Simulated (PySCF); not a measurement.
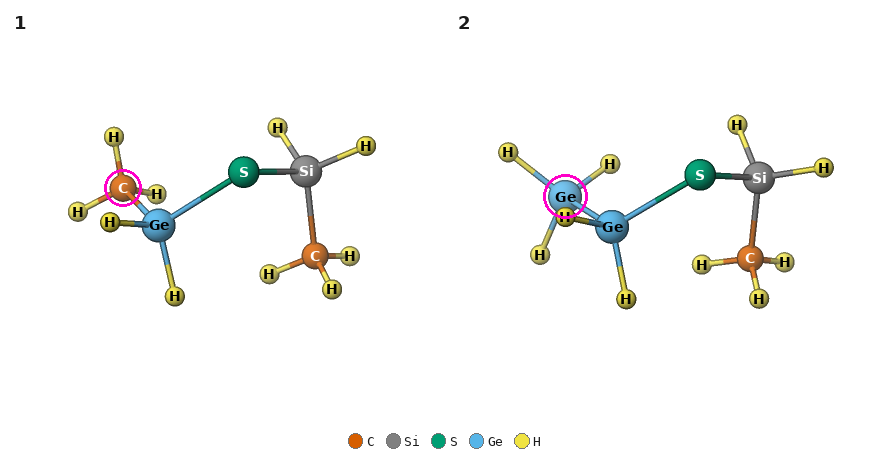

2 molecules with one skeleton, seen from the same side and at one scale; the atom that differs is circled. Each species is neutral and a spin singlet. Computed geometries: GFN2-xTB optimisations, one conformation each. Properties computed with PySCF 2.14.0.

One atom differs, called X below: C in panel 1, Ge in panel 2. Their formulas are C2H10GeSSi (`C[SiH2][S][GeH2][CH3]`), CH10Ge2SSi (`C[SiH2][S][GeH2][GeH3]`).

### In which is the dipole moment larger (PBE0/pcSseg-1)?

In panel 1 (X = C).

### In which is the Hirshfeld charge of X higher (PBE0/pcSseg-1)?

In panel 2 (X = Ge).

Give the values. With GFN2-xTB: length of X–Ge (Å), mean length of X–H (Å), mean angle Ge–X–H (°). With PBE0/pcSseg-1: dipole moment (D), HOMO energy (Kohn–Sham orbital) (eV), HOMO–LUMO gap (eV), Hirshfeld charge of X (e), mean GIAO shielding of the 3 H atoms bonded to X (ppm). With CAM-B3LYP/def2-SVPD: mean static polarisability (bohr³), lowest vertical singlet excitation (eV).

```tsv
quantity	1 (C)	2 (Ge)	2 − 1
length of X–Ge (Å)	1.976	2.397	+0.421
mean length of X–H (Å)	1.087	1.501	+0.414
mean angle Ge–X–H (°)	110.5	113.5	+3.0
dipole moment (D)	2.39	2.03	−0.36
HOMO energy (Kohn–Sham orbital) (eV)	−7.07	−7.12	−0.05
HOMO–LUMO gap (eV)	7.34	6.57	−0.77
Hirshfeld charge of X (e)	−0.20	0.21	+0.41
mean GIAO shielding of the 3 H atoms bonded to X (ppm)	31.1	28.3	−2.8
mean static polarisability (bohr³)	102.5	123.2	+20.7
lowest vertical singlet excitation (eV)	5.92	5.35	−0.57
```

The geometry is semi-empirical. Around Ge, Si such bond lengths and angles can be off by a tenth of an ångström or more and by several degrees, and values that hang on the shape move with them.

Wall times with 15 atoms in the input: PBE0/pcSseg-1 NMR shielding (2 runs), 47 to 91 s each; TDDFT CAM-B3LYP/def2-SVPD (2 runs), 80 s to 2 min each. They ran on one thread of Arm Neoverse N1. This isn't a like-for-like benchmark. The hosts were shared with other jobs, which can slow a run.
